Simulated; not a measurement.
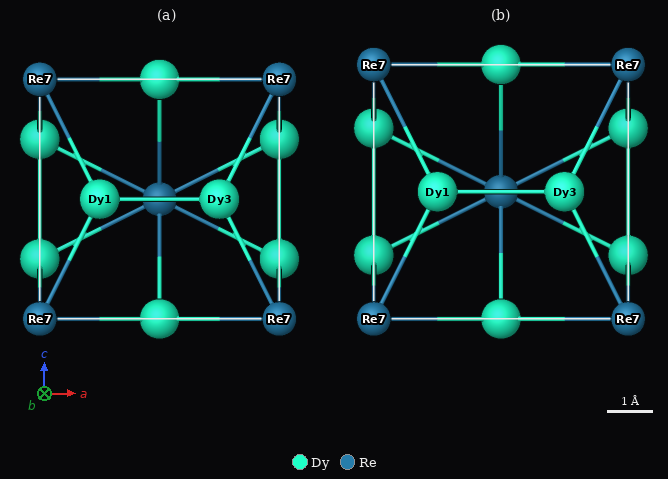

The structure of crystalline Dy$_{3}$Re (a generated structure, set up in Pm-3n) (coarse preliminary run) before (left) and after (right) a relaxation, at one scale.

A ball-and-stick model of the cell of the calculation, seen along the b axis.

Method: DFT PBE, scalar-relativistic, plane waves, PAW; 4f electrons in the core of a trivalent norm-conserving potential.

The input:
```yaml
crystal:
  lattice:
    - [5.43259032, 0.0, 0.0]
    - [0.0, 5.43259032, 0.0]
    - [0.0, 0.0, 5.43259032]
  atoms:
    - { symbol: Dy, position: [0.25, 0.0, 0.5] }
    - { symbol: Dy, position: [0.5, 0.75, 0.0] }
    - { symbol: Dy, position: [0.75, 0.0, 0.5] }
    - { symbol: Dy, position: [0.5, 0.25, 0.0] }
    - { symbol: Dy, position: [0.0, 0.5, 0.75] }
    - { symbol: Dy, position: [0.0, 0.5, 0.25] }
    - { symbol: Re, position: [0.0, 0.0, 0.0] }
    - { symbol: Re, position: [0.5, 0.5, 0.5] }
basis:
  ecutwfc: 630
kpoints:
  mp_grid: { grid: [4, 4, 4] }
hamiltonian:
  xc: pbe
  pseudopotentials:
    kind: paw
    paw: { Dy: "pseudopotentials/pbe/nc/lanthanide_3plus/Dy.nc.paw" }
scf:
  occupations: { method: gaussian, width: 0.1 }
  lower_state_search: "off"
output:
  forces: true
  stress: true
  eigenvalues: true
relax:
  adjacent_minimum: "off"
  f_tol: 0.04
  max_steps: 70
  cell: { stress_tol: 0.4 }
```

Run as
```bash
dft run input.yaml --threads 1 --pin off --max-ram 2560MiB --backend cpu --events-out ev --progress --plain --runs-dir out
```

> Summarise the run.

After 4 accepted moves (6 points after the start) the energy has fallen by 1.502 eV per cell of the calculation. All forces vanish by symmetry, so only the cell relaxes. The pressure goes from 17.49 to 0.05 GPa. At 2 points the geometry stayed and the basis and grid were re-selected for the new cell (energy shift of 67.0 meV per cell of the calculation at most each time). No atom moves by more than 0.005 Å relative to the cell. The volume changes by +19.7 %, with a = b = c 5.433 → 5.769 Å (+6.2 %). Some distances before and after: Dy1–Dy2 3.327 → 3.533 Å, Dy1–Re7 3.037 → 3.225 Å, Dy1–Dy3 2.716 → 2.884 Å. The space group stays Pm-3n (No. 223).

Time and hardware: the PBE cell relaxation behind this (8 atoms in its input) took 1.7 min of wall time on one thread of Arm Neoverse V1, with a peak memory of 0.54 GiB. The host was shared, so the time is rough. The program was a development build.
